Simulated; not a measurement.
# From PBEsol to G0W0: MgI2/MgI2 (1T multilayer), part 2 of 2

How far does one-shot GW move the PBEsol gap of MgI2/MgI2 (1T multilayer)?

PBEsol, then G0W0 on it, plane waves, PAW. Known limits of the many-body steps: not at the basis limit; coarse mesh for a sheet; no spin-orbit coupling.

So far. Step 3 (The PBEsol band structure): The gap is indirect, with the least direct gap 0.45 eV higher.

### Step 4. One-shot GW

G0W0 replaces the xc potential by the self-energy, built once from these orbitals. Only a window of levels is corrected, while the sums run over the empty bands that the input names.

This step: G0W0 on PBEsol, plane waves, PAW.

Contents of input.yaml:

```yaml
crystal:
  lattice:
    - [4.0666847973, 0.0, 0.0]
    - [-2.0333423986, 3.5218523436, 0.0]
    - [0.0, 0.0, 43.1]
  atoms:
    - { symbol: Mg, position: [0.0, 0.0, 0.4233971977] }
    - { symbol: I, position: [0.3333333333, 0.6666666667, 0.4622465358] }
    - { symbol: I, position: [0.6666666667, 0.3333333333, 0.384465235] }
    - { symbol: Mg, position: [0.0, 0.0, 0.5766028023] }
    - { symbol: I, position: [0.3333333333, 0.6666666667, 0.615534765] }
    - { symbol: I, position: [0.6666666667, 0.3333333333, 0.5377534642] }
  periodic: [true, true, false]
kpoints:
  mp_grid: { grid: [3, 3, 1] }
hamiltonian:
  xc: pbesol
scf:
  occupations: { method: fixed }
  convergence: { dr2_threshold: 1.0e-10 }
gw:
  n_empty_bands: 734
  ecut_chi: 65.0
  qp_bands: [v2, c2]
  qp_kpoints: band_edges
  screening: { model: contour_deformation }
```

Run with:

```sh
$ dft run input.yaml --threads 8 --pin off --max-ram 17510MiB --backend cpu --events-out ev --progress --plain --runs-dir out
```

Numbers of over 12 decimals in the logs are rounded to 6 here.

Log:

```text
[...]
Crystal: 6 atoms, lattice volume = 617.290 Å³
Basis set: ecut = 420 eV, 12025 PW (Γ)
Bands: 53, of which v1, the nominal top of the filled ones, is band 44 counted from 1 (43 counted from 0)
Symmetry: 12 space group operations
[...]
k-points: 3 of 9
[...]
SCF iter   1: F=—  HF=-33559.253978 eV  |F-HF|=—  |Δ(HF+E_count)|=         —  Δρ=1.12e-3  dr2=1.07e-2  ethr=1.77e-3  ⟨swp⟩=8.0  Hψ=695  notcnv=0  defer=21
[...]
SCF iter   9: F=-33559.247760 eV  HF=-33559.247760 eV  |F-HF|=2.18e-10  |Δ(HF+E_count)|=   6.53e-9  Δρ=9.14e-8  dr2=6.97e-11  ethr=1.00e-12  ⟨swp⟩=30.3  Hψ=1439  notcnv=0
SCF 1 converged in 9 iterations: F = -33559.247760 eV  dr2 = 6.97e-11
[...]
G₀W₀ screening: q 1/3
[... further progress lines ...]
[...]
SCF converged after 9 iterations
Free energy (F): -33559.247760 eV
[...]
Internal energy: -33559.247760 eV  (E = F + TS)
E sigma→0 (E₀):  -33559.247760 eV
Fermi energy:    -6.207103 eV
[...]
--- Band table (eV) ---
  k-point 0: bands = [... 40 lower, -6.2816, -6.2816, -6.2071, -6.2071, -2.2447, -1.6948 (-1.6948°), -1.4241 (-1.4241°), -1.3596 (-1.3596°), ... 5 higher]
  k-point 1: bands = [... 40 lower, -7.0681, -6.7719, -6.7311, -6.5569, -2.3222, -2.0883, -1.1386, -0.7400, ... 5 higher]
  k-point 2: bands = [... 40 lower, -7.4387, -7.4387, -6.9406, -6.9406, -2.2296, -1.5663, -0.3473, -0.3473, ... 5 higher]
  ° read free of the cell's end (the report's vacuum.weakly_bound_levels)
--- G₀W₀: contour deformation, 6 samples at zero and on the imaginary axis and 0 off it, 9 q-points, 734 empty bands' worth ---
  eigenvalues of the whole cell's RPA ε∞ on this k-mesh (on a slab, of 1 + 4πα/V) = 1.2326, 2.4585, 2.4585; static W/v taken at q = 0 is 0.497182
  bands read: the sum over 778 bands ends inside a degenerate multiplet in 1 slot, whose members it reads at an even weight; the widest, k=0: bands 778 to 779 (counted from 1) at 1/2 each
  gw.qp_kpoints: band_edges: 3 of 3 stored k-points solved, in 1 pass; an edge of the gap read off the rows below is read off those points alone
    ik  band        ε_KS         Σx   Σc(E_QP)       V_xc       Z   E_QP_lin       E_QP  E_QP is
     0    43     -6.2071   -18.0387     1.8559   -15.2801  0.7881    -7.1218    -7.1098  root
     0    44     -6.2071   -18.0387     1.8559   -15.2801  0.7881    -7.1218    -7.1098  root
     0    45     -2.2447    -6.9735    -3.4793   -11.2581  0.8166    -1.4311    -1.4395  root
     0    46     -1.6948    -6.7102    -3.4917   -11.0888  0.8127    -0.7965    -0.8079  root
     1    43     -6.7311   -17.5767     1.9385   -14.6686  0.7833    -7.7159    -7.7007  root
     1    44     -6.5569   -17.7043     1.8938   -14.8915  0.7861    -7.4888    -7.4759  root
     1    45     -2.3222    -6.5083    -3.5326   -10.8238  0.8058    -1.5312    -1.5392  root
     1    46     -2.0883    -6.2796    -3.5936   -10.6776  0.8043    -1.2750    -1.2839  root
     2    43     -6.9406   -17.1738     1.8685   -14.4025  0.7852    -7.8560    -7.8434  root
     2    44     -6.9406   -17.1738     1.8685   -14.4025  0.7852    -7.8560    -7.8434  root
     2    45     -2.2296    -6.4755    -3.4078   -10.5996  0.8076    -1.5068    -1.5133  root
     2    46     -1.5663    -7.2290    -3.5653   -11.6640  0.8002    -0.6855    -0.6966  root
```

Elapsed: 98 s, on 8 threads of Arm Neoverse V1, shared host; peak memory 5.8 GiB.

This step gave:

```yaml
bands_summed: 778
plane_waves_in_the_screening_matrix: 759
q_points_in_the_mesh: 9
g0w0_gap_on_the_mesh: 5.571 eV
k_of_the_valence_top: 0, 0, 0
k_of_the_conduction_bottom: 0, 0.3333, 0
starting_gap_on_the_mesh: 3.885 eV
z_at_the_valence_top: 0.7881
z_at_the_conduction_bottom: 0.8058
least_direct_g0w0_gap_on_the_computed_points: 5.670 eV
```

The gap on the mesh goes from 3.88 eV to 5.57 eV, a correction of +1.69 eV. Between the two edge states, bare exchange in place of the xc potential would open the gap by 7.07 eV, and correlation takes back 5.39 eV. The start differs from the 3.53 eV found before because this mesh misses an edge.

Limits: finite bands, cutoff and mesh; coarse mesh for a sheet; no spin-orbit coupling. v1 is the top filled band, c1 the lowest empty one. Levels before and after the correction, in eV, zero at the valence-band top of each column:

```tsv
	conduction bottom	valence top
Kohn-Sham	3.88	0.00
G0W0	5.57	0.00
```

```tsv
	level	occupation	energy (eV)
Kohn-Sham	Γ v2-v1	2	0.000
Kohn-Sham	Γ c1	0	3.962
Kohn-Sham	Γ c2	0	4.512
Kohn-Sham	(0 0.333 0) v2	2	-0.524
Kohn-Sham	(0 0.333 0) v1	2	-0.350
Kohn-Sham	(0 0.333 0) c1	0	3.885
Kohn-Sham	(0 0.333 0) c2	0	4.119
G0W0	Γ v2-v1	2	0.000
G0W0	Γ c1	0	5.670
G0W0	Γ c2	0	6.302
G0W0	(0 0.333 0) v2	2	-0.591
G0W0	(0 0.333 0) v1	2	-0.366
G0W0	(0 0.333 0) c1	0	5.571
G0W0	(0 0.333 0) c2	0	5.826
```

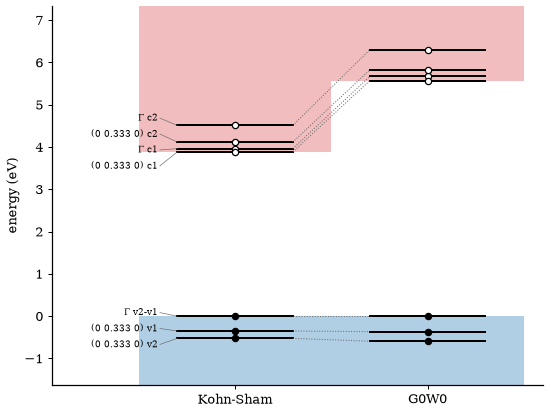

Levels before and after the correction. Shaded: valence and conduction bands. Filled marks are occupied levels, open marks empty ones.

How the two edges are built up, in eV (the quasiparticle level is the starting level plus Σx plus Σc less Vxc):

```tsv
run	edge	start	Σx	Σc	Vxc	Z	QP
G0W0	valence top	-6.21	-18.04	1.86	-15.28	0.79	-7.11
G0W0	conduction bottom	-2.32	-6.51	-3.53	-10.82	0.81	-1.54
```

### Step 5. What spin-orbit coupling does to the gap

Spin-orbit coupling can split or shift the edges; a non-collinear run measures by how much.

This step: DFT, PBEsol with spin-orbit coupling, plane waves, PAW.

input.yaml, the sections that differ from step 4:

```yaml
kpoints:
  mp_grid: { grid: [6, 6, 1] }
  band_path:
    path: [[0.0, 0.0, 0.0], [0.5, 0.0, 0.0], [0.3333333333, 0.3333333333, 0.0]]
    npoints: 1
scf:
  occupations: { method: fixed }
  n_extra_bands: 12
magnetization:
  noncollinear: true
  spin_orbit: true
output:
  eigenvalues: true
  forces: true
  stress: true
  write_density: true
  write_potential: true
  elf: true
  volumetric_format: npy
# crystal, hamiltonian: as in step 4
# gw: removed
```

Log:

```text
[...]
non-collinear run that drives no moment, with spin-orbit: no starting moment large enough to seed its density (crystal.atoms[].spin), no starting occupations that ask for one, no magnetisation constraint and no magnetic field, so the semilocal B_xc is pinned to zero
Crystal: 6 atoms, lattice volume = 617.290 Å³
Basis set: ecut = 420 eV, 12025 PW (Γ), exchange–correlation on 60×60×600 points (8 copies of the dense FFT grid, shifted against one another)
Bands: 100, of which v1, the nominal top of the filled ones, is band 88 counted from 1 (87 counted from 0)
Symmetry: 12 space group operations + 12 with time reversal
[...]
k-points: 7 of 36
Projection manifold: j_resolved (fully-relativistic pseudo-atomic orbitals)
[...]
SCF iter   1: F=—  HF=-33571.810147 eV  |F-HF|=—  |Δ(HF+E_count)|=         —  Δρ=9.34e-3  dr2=9.23e-1  dr2_m=0.00e0 (ungated)  ethr=1.06e-3  |M|=0.00e0 ∫|m|=0.00e0 μB  |m|>n=0.0e0 m-floor=0.0e0 τ_xc=0.0e0  β_m=0.30  ⟨swp⟩=2.0  Hψ=1992  notcnv=0  defer=56
[...]
spin=Noncollinear: Resta preconditioning applied to the charge; magnetization (m_x, m_y, m_z) channels mix plain (no charge-response kernel on spin).
SCF iter   2: F=—  HF=-33571.618276 eV  |F-HF|=—  |Δ(HF+E_count)|=   1.92e-1  Δρ=6.32e-3  dr2=3.73e-1  dr2_m=0.00e0 (ungated)  ethr=1.05e-3  |M|=0.00e0 ∫|m|=0.00e0 μB  |m|>n=0.0e0 m-floor=0.0e0 τ_xc=0.0e0  β_m=0.56  ⟨swp⟩=3.7  Hψ=356  notcnv=0  defer=60
[...]
site 1: m = (+0.0000, +0.0000, +0.0000) μB, |m| = 0.0000 μB  (R = 1.19 Å)
  site 2: m = (+0.0000, +0.0000, +0.0000) μB, |m| = 0.0000 μB  (R = 1.19 Å)
  site 3: m = (+0.0000, +0.0000, +0.0000) μB, |m| = 0.0000 μB  (R = 1.19 Å)
  site 4: m = (+0.0000, +0.0000, +0.0000) μB, |m| = 0.0000 μB  (R = 1.19 Å)
  site 5: m = (+0.0000, +0.0000, +0.0000) μB, |m| = 0.0000 μB  (R = 1.19 Å)
Free energy (F): -33571.529007 eV
[...]
Internal energy: -33571.529007 eV  (E = F + TS)
E sigma→0 (E₀):  -33571.529007 eV
Fermi energy:    -5.870558 eV
[...]
--- Forces (eV/Å), atoms counted from 1 ---
  atom   1  Mg     0.00000000     0.00000000    -0.03237176
  atom   2  I      0.00000000     0.00000000    -0.02178471
  atom   3  I     -0.00000000    -0.00000000    -0.08080211
  atom   4  Mg     0.00000000    -0.00000000     0.03237176
  atom   5  I      0.00000000     0.00000000     0.08080211
  atom   6  I     -0.00000000    -0.00000000     0.02178471
  max |Σ_I F_I| component: 1.73e-18 eV/Å
--- 2D stress c σ (N/m, compression-positive) ---
        1.759682      -0.000000       0.000000
       -0.000000       1.759682       0.000000
        0.000000       0.000000       0.000000
  P = ½ c Tr σ = 1.7597 N/m
--- Band table (eV; the first three rows and the last of 7) ---
  k-point 0: bands = [... 84 lower, -5.9472, -5.9472, -5.8706, -5.8706, -2.2545, -2.2545, -1.7033 (-1.7033°), -1.7033 (-1.7033°), ... 8 higher]
  k-point 1: bands = [... 84 lower, -6.2951, -6.2951, -6.0785, -6.0785, -1.5049 (-1.5049°), -1.5049 (-1.5049°), -1.3501 (-1.3501°), -1.3501 (-1.3501°), ... 8 higher]
  k-point 2: bands = [... 84 lower, -6.5771, -6.5771, -6.3655, -6.3655, -2.3281, -2.3281, -2.0943, -2.0943, ... 8 higher]
  k-point 6: bands = [... 84 lower, -7.0318, -7.0318, -6.8445, -6.8445, -2.2420, -2.2420, -1.5835, -1.5835, ... 8 higher]
  ° read free of the cell's end (the report's vacuum.weakly_bound_levels)
[key lines of the parts left out:]
SCF converged after 9 iterations
Magnetization: |M| = 0.0000 μB,  M = (+0.0000, +0.0000, +0.0000) μB
```

Wall time 35 s (8 threads); peak memory 4.5 GiB.

This step gave:

```yaml
gap: 3.165 eV
valence_top_at: Γ
conduction_bottom_at: M
least_direct_gap: 3.616 eV
cell_height: 43.1 Å
thickness_between_outer_atoms: 9.959 Å
ionisation_potential_top_face: 5.871 eV
electron_affinity_top_face: 2.706 eV
```

The gap stands −0.36 eV against PBEsol.

With spin-orbit coupling the PBEsol gap goes from 3.530 eV to 3.165 eV, a change of −0.365 eV, read at the same corners and edge points and on the mesh. Added to the G0W0 gap, 5.571 eV, it gives 5.206 eV.

### Step 6. Results

| Property | Result |
| --- | --- |
| PBEsol gap | 3.53 eV, indirect |
| G0W0 gap on the mesh | 5.57 eV, from k = Γ to k = (0.000, 0.333, 0.000) |
| with the spin-orbit change | 5.21 eV |
| GW settings | 3×3×1 mesh, 734 empty bands, screening to 65 eV |
| known limits | not at the basis limit; coarse mesh for a sheet |

**Reading.** The starting gap on the GW mesh lies 0.36 eV above that of the first step, which used other files or more points, so the gap over the zone is lower by roughly that much. G0W0 changes the gap by +1.69 eV, from 3.88 eV to 5.57 eV on the mesh: the valence edge shifts by −0.90 eV and the conduction edge by +0.78 eV on the run's own scale; in a sheet such absolute shifts are far from their band limit. Z is 0.79 and 0.81 at the edges, as usual for well-defined quasiparticles. The GW step took 98 s, about 16 times the 6 s of the PBEsol step. The run is at finite bands, cutoff and mesh; with a second rung (346 bands and 36 eV gave 5.44 eV, 778 bands and 65 eV 5.57 eV), a line in one over the bands estimates the limit at 5.68 eV on this mesh. The mesh in the plane is coarse for a sheet; gap and any exciton binding can still move on denser ones.

[Paths, hosts, dates, memory and timing lines, banners, echoed tables and standing remarks are left out of the program output.]

[Logs are printed without paths, hosts, clocks, repeated set-up lines and the standing remarks that a program may print on its own settings, such as how far it seeks lower states.]

[Runs of the session that timed out or met a known fault of the program may be left out.]

[Cells called generated may have been cut or substituted from an entry of the Crystallography Open Database or the Materials Project.]

[Hosts, paths, dates, database ids (printed as entryN), source tags and the programs' standing remarks are cut or masked in the printed files.]
